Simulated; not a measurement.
# AgPbCl3: what a guessed cell relaxes into, part 3 of 3

Where does this trial cell of AgPbCl3 go when cell and atoms are let free?

DFT PBE, scalar-relativistic, plane waves, PAW. The steps go on from the part before.

### 5 Spin check on a coarse mesh

input.yaml

```yaml
crystal:
  lattice:
    - [3.3926452455, -5.3297161567, 0.0]
    - [3.3926452455, 5.3297161567, 0.0]
    - [0.0, 0.0, 5.0147484814]
  atoms:
    - { symbol: Ag, position: [0.0, 0.0, 0.0], spin: 1.0 }
    - { symbol: Pb, position: [0.5, 0.5, 0.0] }
    - { symbol: Cl, position: [0.8492665846, 0.1507334154, 0.5] }
    - { symbol: Cl, position: [0.1507334154, 0.8492665846, 0.5] }
    - { symbol: Cl, position: [0.5, 0.5, 0.5] }
basis:
  ecutwfc: 420
kpoints:
  mp_grid: { grid: [4, 4, 4] }
hamiltonian:
  xc: pbe
scf:
  occupations: { method: gaussian, width: 0.1 }
  lower_state_search: "off"
output:
  forces: true
  stress: true
  eigenvalues: true
  populations: true
magnetization:
  spin_polarized: true
```

On the command line:

```
dft run input.yaml --threads 1 --pin off --max-ram 2560MiB --backend cpu --events-out ev --progress --plain --runs-dir out
```

The program printed, shortened:

```text
[...]
SCF converged after 20 iterations
Magnetization: 0.0000 μB (27.0000 up, 27.0000 down)
Absolute magnetization: 0.0000 μB (∫|ρ↑−ρ↓|, with the PAW one-centre terms)
Spin contamination: 0.0000 ħ² per cell (⟨S²⟩ above its minimum at these occupations)
[...]
        0.000000       0.136356       0.000000
        0.000000       0.000000      -0.025329
  P = ⅓ Tr σ = 0.0558 GPa (0.558 kbar)
--- Band table (eV; the first three rows and the last of 42) ---
[...]
--- Löwdin populations: 5 sites ---
  site symbol       q [e]    m [muB]
     0     Ag     18.4097    -0.0000
     1     Pb     13.1098     0.0000
     2     Cl      7.5347     0.0000
     3     Cl      7.5347     0.0000
     4     Cl      7.2190    -0.0000
  spilling = 0.003557 (of n_electrons = 54.000000)
```

Wall time 23 s (1 thread of AMD EPYC 7B13 (Zen 3), shared host); peak memory 0.61 GiB.

By site:

```tsv
atom	Löwdin electrons
Ag1	18.41
Pb2	13.11
Cl3	7.53
Cl4	7.53
Cl5	7.22
```

The Löwdin counts miss 0.19 of the 54 electrons, which the atomic orbitals do not span, so they are no charges.

The same cell is solved with trial moments on Ag. The largest site moment that stays is 0.00 μB and the cell's total 0.00 μB. The workflow keeps spin only above 0.25 μB on a site, so the next run goes without spin.

### 6 Full relaxation

The end of the coarse run is made exact in the group found at a tolerance of 0.06 Å and reduced to its primitive cell.

input.yaml

```yaml
crystal:
  lattice:
    - [3.3926452455, -5.3297161567, 0.0]
    - [3.3926452455, 5.3297161567, 0.0]
    - [0.0, 0.0, 5.0147484814]
  atoms:
    - { symbol: Ag, position: [0.0, 0.0, 0.0] }
    - { symbol: Pb, position: [0.5, 0.5, 0.0] }
    - { symbol: Cl, position: [0.8492665846, 0.1507334154, 0.5] }
    - { symbol: Cl, position: [0.1507334154, 0.8492665846, 0.5] }
    - { symbol: Cl, position: [0.5, 0.5, 0.5] }
basis:
  ecutwfc: 420
kpoints:
  mp_grid: { grid: [8, 8, 8] }
hamiltonian:
  xc: pbe
scf:
  occupations: { method: gaussian, width: 0.1 }
output:
  forces: true
  stress: true
  eigenvalues: true
relax:
  adjacent_minimum: "off"
  f_tol: 0.01
  max_steps: 80
  cell: { stress_tol: 0.05 }
```

On the command line:

```
dft run input.yaml --threads 1 --pin off --max-ram 2560MiB --backend cpu --events-out ev --progress --plain --runs-dir out
```

The program printed, shortened:

```text
Warning: RAYON_NUM_THREADS=1 ignored (pool sized by the plan → 1); use --threads N
[...]
Pseudopotentials: kind: paw
Pseudopotential: Ag, paw, valence charge 19, recommended cutoff 420 eV (normal), Ag.paw
Pseudopotential: Pb, paw, valence charge 14, recommended cutoff 420 eV (normal), Pb.paw
Pseudopotential: Cl, paw, valence charge 7, recommended cutoff 420 eV (normal), Cl.paw
Functional definition: PBE
[...]
Crystal: 5 atoms, lattice volume = 181.352 Å³
[...]
  cell:  # Å, volume = 183.6626 Å³
    - [3.410852899249132, -5.375386877091359, 0.0]
    - [3.410852899249132, 5.375386877091359, 0.0]
    - [0.0, 0.0, 5.008618514365349]
  atoms:
    - { symbol: Ag, position: [1.2772754182356733e-35, 1.2772754182356733e-35, 0.0] }
    - { symbol: Pb, position: [0.5, 0.5, 0.0] }
    - { symbol: Cl, position: [0.849639071401729, 0.15036092859827127, 0.5] }
    - { symbol: Cl, position: [0.15036092859827127, 0.849639071401729, 0.5] }
    - { symbol: Cl, position: [0.5, 0.5, 0.5] }
```

It took 1.9 min on 1 thread of AMD EPYC 7B13 (Zen 3), shared host; peak memory 0.83 GiB.

Step by step:

| step | E - E(step 1) (eV/cell) | largest force component (eV/Å) | pressure (GPa) | volume (Å³) |
| --- | --- | --- | --- | --- |
| 1 | 0.0000 | 0.0310 | 0.03 | 181.35 |
| 2 | -0.0009 | 0.0018 | 0.10 | 181.92 |
| 3 | -0.0012 | 0.0011 | 0.05 | 182.74 |
| 4 | -0.0013 | 0.0006 | 0.01 | 183.66 |
| 5 | -0.0015 | 0.0006 | 0.01 | 183.66 |

Step 1 is the start. Step 5 repeats the geometry before it on a plane-wave basis chosen anew for that cell, so its energy need not be comparable with the rows above.

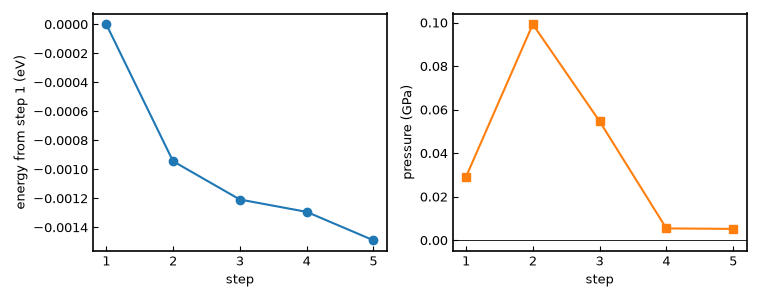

Energy and pressure along the relaxation.

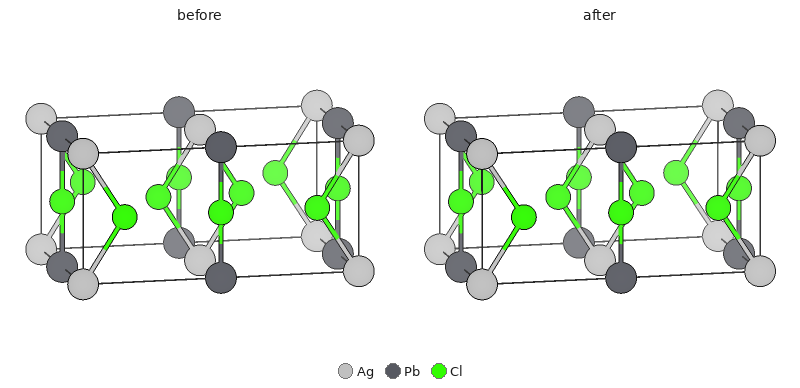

The structure before (left) and after (right) the relaxation, drawn at the same scale. The change is too small to see at this scale.

Lengths and angles in the start's conventional setting:

|  | before | after | change |
| --- | --- | --- | --- |
| a (Å) | 6.785 | 6.822 | +0.5 % |
| b (Å) | 10.659 | 10.751 | +0.9 % |
| c (Å) | 5.015 | 5.009 | -0.1 % |
| volume (Å³/atom) | 36.27 | 36.73 | +1.3 % |
| shortest distance (Å) | 2.507 | 2.504 | -0.1 % |
| space group (0.01 Å) | Cmmm | Cmmm | same |

The run keeps the 8 symmetry operations of the start, so it could not have lowered the symmetry.

### 7 What came out

What follows sums up all 3 parts. Changes of volume or cell count from the first structure of part 1.

| quantity | value |
| --- | --- |
| symmetry at the end (tolerance 0.05 Å) | space group Cmmm (No. 65) |
| conventional cell | a = 6.822 Å, b = 10.751 Å, c = 5.009 Å, α = 90.00°, β = 90.00°, γ = 90.00° |
| volume | 36.73 Å³/atom |
| energy over the elements (uncorrected; H, N, O, F and Cl as molecules) | -0.13 eV/atom |
| gap on the mesh | none (metal) |

The space group Cmmm (No. 65) is kept, and the volume per atom grows by 25.9 % from the first guess. It lies below the elements, which doesn't yet make it stable: competing phases were not computed in this session. No finished test with a distortion of lower symmetry is shown, so the end may be a saddle point. The runs treat Pb without spin-orbit coupling. Other magnetic orders were not searched.
